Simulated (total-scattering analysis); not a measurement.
# Neighbours in liquid CaAl₂O₄

Liquid CaAl₂O₄ at 2200 K, in a periodic box of 119 atoms; ab initio molecular dynamics, DFT, PBE, plane waves, PAW, Langevin thermostat, no spin, fixed volume, run in the unnamed code. The density is 2.70 g/cm³, the mean pressure 2.5 GPa. All curves are averages over 3.3 ps. That is long enough for bond lengths and angles, too short for slow changes of the network. It starts from the last frame of a classical run.

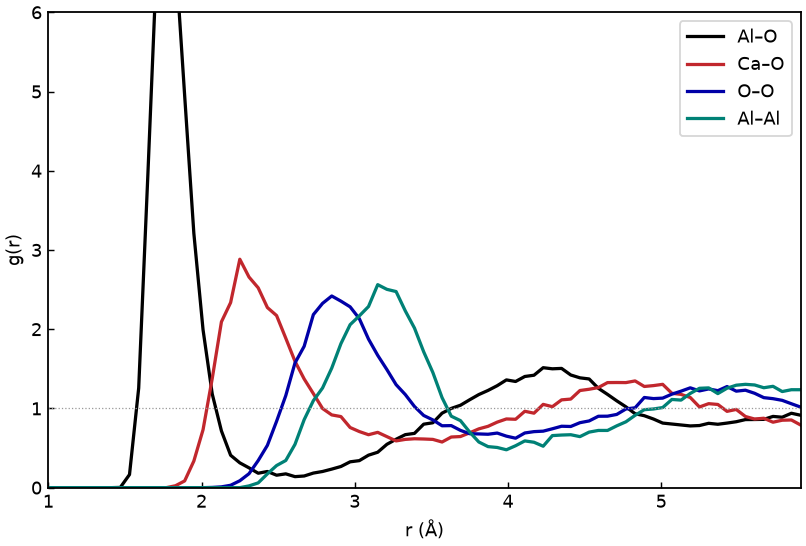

The first peak of Al–O runs out of the frame, up to g = 7.6. Ca–Al and Ca–Ca are left out.

## Exercises

1. How far apart are the nearest Al–O neighbours?
2. Up to what distance does the first shell of O around Al reach?
3. Each Al has 4.24 O neighbours in that shell. The sample holds 28.6 % Al and 57.1 % O atoms. How many Al surround each O?

## Answers

1. 1.76 Å, where the Al–O curve has its first maximum (its top lies above the frame).
2. To the first minimum, 2.62 Å.
3. 4.24 × 28.6/57.1 = 2.12, since both counts are of the same pairs.

Unless a measurement is named, the values are calculated.

Measured cost: 24 min on 1 × NVIDIA GB200 (shared by up to 3 runs) with 16 threads of Arm Neoverse V2, shared host (unnamed code, dynamics of 2917 steps, PBE, CaAl2O4, 119 atoms, k-mesh 1×1×1, cutoff 420 eV).
